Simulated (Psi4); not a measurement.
**CAM-B3LYP/cc-pVDZ run of C2H6AlCl (dimethylaluminum chloride)**

What is the vertical ionisation energy of C2H6AlCl (dimethylaluminum chloride) at CAM-B3LYP/cc-pVDZ? 

The calculation is run with Psi4 1.11.

2 further runs of the same task are left out: 2 set aside as unsound or not needed.

### Step 1. The system as given

C2H6AlCl: 10 atoms, total charge 0, spin state singlet. As SMILES, `[CH3][Al]([CH3])[Cl]`. The coordinates come from a PBE0-D4/def2-TZVP relaxation.

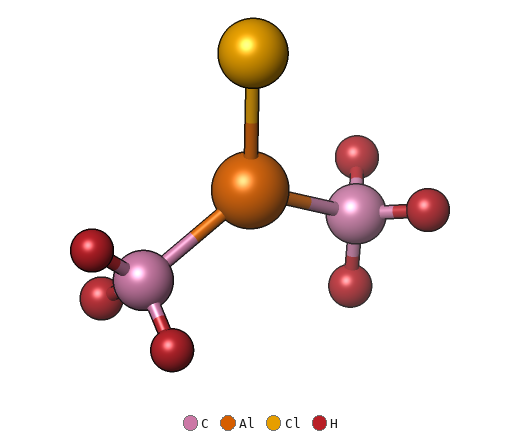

The structure, seen from a chosen angle (carbon pink, aluminium orange, chlorine amber, hydrogen red).

### Step 2. Energy and forces at CAM-B3LYP/cc-pVDZ

Contents of c2h6alcl.json:

```json
{
 "schema_name": "qcschema_input",
 "schema_version": 1,
 "molecule": {
  "schema_name": "qcschema_molecule",
  "schema_version": 2,
  "symbols": ["C", "Al", "C", "Cl", "H", "H", "H", "H", "H", "H"],
  "geometry": [-0.97831121, 2.56662602, -1.86931708, -0.4767779, -0.84395169, -0.6092477, 1.40255473, -1.76160269, 2.40656622, -2.10194237, -3.85163979, -2.67471836, -2.11913888, 2.61500301, -3.5872671, -1.90900133, 3.74430334, -0.44484153, 0.83866045, 3.46878127, -2.27900971, 0.19350796, -2.78016507, 3.74033492, 2.18962566, -0.11961966, 3.38034209, 2.96101186, -3.03773475, 1.93734722],
  "molecular_charge": 0,
  "molecular_multiplicity": 1,
  "fix_symmetry": "c1",
  "fix_com": true,
  "fix_orientation": true
 },
 "driver": "gradient",
 "model": {
  "method": "cam-b3lyp",
  "basis": "cc-pVDZ"
 },
 "keywords": {
  "reference": "rks",
  "puream": true,
  "e_convergence": 1e-09,
  "d_convergence": 1e-08,
  "scf_type": "pk",
  "dft_radial_points": 99,
  "dft_spherical_points": 590,
  "scf_properties": ["WIBERG_LOWDIN_INDICES", "MAYER_INDICES", "QUADRUPOLE"]
 }
}
```

Launch:

```console
$ psi4 --qcschema c2h6alcl.json -n 1 --memory 1600MB
```

stdout:

```text
[...]
  Running in c1 symmetry.
[...]
  Nuclear repulsion =  189.762243346640474
[...]
  Multiplicity = 1
[...]
  Nalpha       = 24
  Nbeta        = 24
[...]
    Number of basis functions: 94
[...]
   @RKS iter   1:  -782.14626437438994   -4.55488e-01   8.76668e-03 ADIIS/DIIS
[...]
   @RKS iter  11:  -782.50123677111162   -6.82121e-12   2.86878e-09 DIIS
[...]
    Orbital Energies [Eh]
    ---------------------
    Doubly Occupied:
       1A   -101.580482     2A    -56.140160     3A    -10.236117
       4A    -10.235637     5A     -9.501141     6A     -7.260621
       7A     -7.257385     8A     -7.256310     9A     -4.225958
      10A     -2.782896    11A     -2.778224    12A     -2.774149
      13A     -0.874053    14A     -0.767202    15A     -0.758007
      16A     -0.477367    17A     -0.467466    18A     -0.465643
      19A     -0.459970    20A     -0.457963    21A     -0.385185
      22A     -0.382832    23A     -0.379272    24A     -0.335735
[...]
  @RKS Final Energy:  -782.50123677111162
   => Energetics <=
    Nuclear Repulsion Energy =            189.7622433466404743
    One-Electron Energy =               -1456.9360594897364081
    Two-Electron Energy =                 529.8328591148389251
    DFT Exchange-Correlation Energy =     -45.1602797428545415
    Empirical Dispersion Energy =           0.0000000000000000
    VV10 Nonlocal Energy =                  0.0000000000000000
    Total Energy =                       -782.5012367711116212
[...]
 Multipole Moments:
 ------------------------------------------------------------------------------------
     Multipole            Electronic (a.u.)      Nuclear  (a.u.)        Total (a.u.)
 ------------------------------------------------------------------------------------
 L = 1.  Multiply by 2.5417464519 to convert [e a0] to [Debye]
 Dipole X            :         37.5788809          -37.2310062            0.3478747
 Dipole Y            :         68.3666471          -67.7285403            0.6381068
 Dipole Z            :         47.8625896          -47.4200315            0.4425581
 Magnitude           :                                                    0.8509141
 L = 2.  Multiply by 1.3450342976 to convert [e a0^2] to [Debye ang]
 Quadrupole XX       :       -146.7850878          118.0472722          -28.7378156
 Quadrupole XY       :        -95.0551159           93.3964314           -1.6586845
[...]
  -Total Gradient:
     Atom            X                  Y                   Z
    ------   -----------------  -----------------  -----------------
       1       -0.000022029334     0.004151297866    -0.000641759104
       2       -0.003122027140    -0.005652496937    -0.003975444534
       3        0.002070691420    -0.001037123236     0.003229863033
       4        0.003644484606     0.006646270173     0.004646206755
       5        0.003084679693    -0.000351369118     0.004686872625
       6        0.002466448203    -0.003173309882    -0.003928471595
       7       -0.004941505270    -0.002411353952     0.001029163210
       8        0.003255073131     0.002773685680    -0.003592408717
       9       -0.002192589638    -0.004450148598    -0.002721378753
      10       -0.004242054748     0.003502534732     0.001269441781
[...]
```

Run time: 74 s. Hardware: 1 thread of Intel Xeon 6975P-C (Granite Rapids), shared host; peak memory 0.97 GiB.

### Step 3. The doublet cation: the energy at UCAM-B3LYP/cc-pVDZ

Contents of job.json:

```json
{
  "schema_name": "qcschema_input",
  "schema_version": 1,
  "molecule": {
    "schema_name": "qcschema_molecule",
    "schema_version": 2,
    "symbols": ["C", "Al", "C", "Cl", "H", "H", "H", "H", "H", "H"],
    "geometry": [-0.97831121, 2.56662602, -1.86931708, -0.4767779, -0.84395169, -0.6092477, 1.40255473, -1.76160269, 2.40656622, -2.10194237, -3.85163979, -2.67471836, -2.11913888, 2.61500301, -3.5872671, -1.90900133, 3.74430334, -0.44484153, 0.83866045, 3.46878127, -2.27900971, 0.19350796, -2.78016507, 3.74033492, 2.18962566, -0.11961966, 3.38034209, 2.96101186, -3.03773475, 1.93734722],
    "molecular_charge": 1,
    "molecular_multiplicity": 2,
    "fix_symmetry": "c1",
    "fix_com": true,
    "fix_orientation": true
  },
  "driver": "energy",
  "model": {
    "method": "cam-b3lyp",
    "basis": "cc-pVDZ"
  },
  "keywords": {
    "reference": "uks",
    "puream": true,
    "e_convergence": 1e-09,
    "d_convergence": 1e-08,
    "scf_type": "pk",
    "dft_radial_points": 99,
    "dft_spherical_points": 590,
    "maxiter": 100
  }
}
```

Launch:

```console
$ psi4 --qcschema job.json -n 1 --memory 1600MB
```

stdout:

```text
[...]
  Running in c1 symmetry.
[...]
  Nuclear repulsion =  189.762243346640474
[...]
  Multiplicity = 2
[...]
  Nalpha       = 24
  Nbeta        = 23
[...]
    Number of basis functions: 94
[...]
   @UKS iter   1:  -781.75656501704339   -6.57889e-02   8.45609e-03 DIIS/ADIIS
[...]
   @UKS iter  17:  -782.13230426223856   -3.63798e-12   6.53830e-09 DIIS
[...]
   @S^2 Observed:                7.644651318E-01
[...]
    Orbital Energies [Eh]
    ---------------------
    Alpha Occupied:
       1A   -101.801116     2A    -56.393185     3A    -10.484220
       4A    -10.484201     5A     -9.720185     6A     -7.479210
       7A     -7.478667     8A     -7.474822     9A     -4.475733
      10A     -3.031008    11A     -3.028104    12A     -3.026749
      13A     -1.087492    14A     -1.005295    15A     -0.994875
      16A     -0.704952    17A     -0.694382    18A     -0.689287
      19A     -0.684230    20A     -0.681974    21A     -0.618279
      22A     -0.614565    23A     -0.581324    24A     -0.578720
    Alpha Virtual:
      25A     -0.187117    26A     -0.150527    27A     -0.086244
[...]
  @UKS Final Energy:  -782.13230426223856
   => Energetics <=
    Nuclear Repulsion Energy =            189.7622433466404743
    One-Electron Energy =               -1445.9886701106204328
    Two-Electron Energy =                 519.0409156087446263
    DFT Exchange-Correlation Energy =     -44.9467931070031810
    Empirical Dispersion Energy =           0.0000000000000000
    VV10 Nonlocal Energy =                  0.0000000000000000
    Total Energy =                       -782.1323042622385628
[...]
 Multipole Moments:
 ------------------------------------------------------------------------------------
     Multipole            Electronic (a.u.)      Nuclear  (a.u.)        Total (a.u.)
 ------------------------------------------------------------------------------------
 L = 1.  Multiply by 2.5417464519 to convert [e a0] to [Debye]
 Dipole X            :         37.2358391          -37.2310062            0.0048330
 Dipole Y            :         67.7381416          -67.7285403            0.0096013
 Dipole Z            :         47.4263765          -47.4200315            0.0063450
 Magnitude           :                                                    0.0124821
[...]
```

The result, in JSON:

```text
{
 "driver": "energy",
 "model": {
  "method": "cam-b3lyp",
  "basis": "cc-pVDZ"
 },
 "success": true,
 "return_result": -782.1323042622386,
 "properties": {
  "calcinfo_nbasis": 94,
  "calcinfo_nmo": 94,
  "calcinfo_nalpha": 24,
  "calcinfo_nbeta": 23,
  "calcinfo_natom": 10,
  "nuclear_repulsion_energy": 189.76224334664047,
  "return_energy": -782.1323042622386,
  "scf_one_electron_energy": -1445.9886701106204,
  "scf_two_electron_energy": 519.0409156087446,
  "scf_xc_energy": -44.94679310700318,
  "scf_dipole_moment": [0.0048329968226852316, 0.009601328637501183, 0.006345012749811474],
  "scf_total_energy": -782.1323042622386,
  "scf_iterations": 17
 }
}
```

It took 61 s on 1 thread of Intel Xeon 6975P-C (Granite Rapids), shared host; peak memory 0.97 GiB.

### Step 4. Results

At CAM-B3LYP/cc-pVDZ:

| quantity | value |
| --- | --- |
| singlet C2H6AlCl: total energy | -782.50124 Eh |
| singlet C2H6AlCl: dipole moment | 2.16 D |
| singlet C2H6AlCl: HOMO energy | -9.14 eV |
| singlet C2H6AlCl: LUMO energy | 0.38 eV |
| singlet C2H6AlCl: HOMO–LUMO gap | 9.52 eV |
| singlet C2H6AlCl: largest force on an atom | 0.457 eV/Å |
| doublet cation: total energy | -782.13230 Eh |
| doublet cation: HOMO energy (highest over α and β) | -15.34 eV |
| doublet cation: LUMO energy (lowest over α and β) | -10.94 eV |
| doublet cation: ⟨S²⟩ | 0.764 |
| vertical ionisation energy (to the doublet cation) | 10.039 eV |

**Reading.** Removing an electron at fixed nuclei costs 10.04 eV (232 kcal/mol). The largest force (singlet C2H6AlCl) is 0.46 eV/Å: the shape isn't a stationary point for this species at this level. −ε(HOMO) before ionisation, 9.14 eV, is 0.90 eV below this ionisation energy.
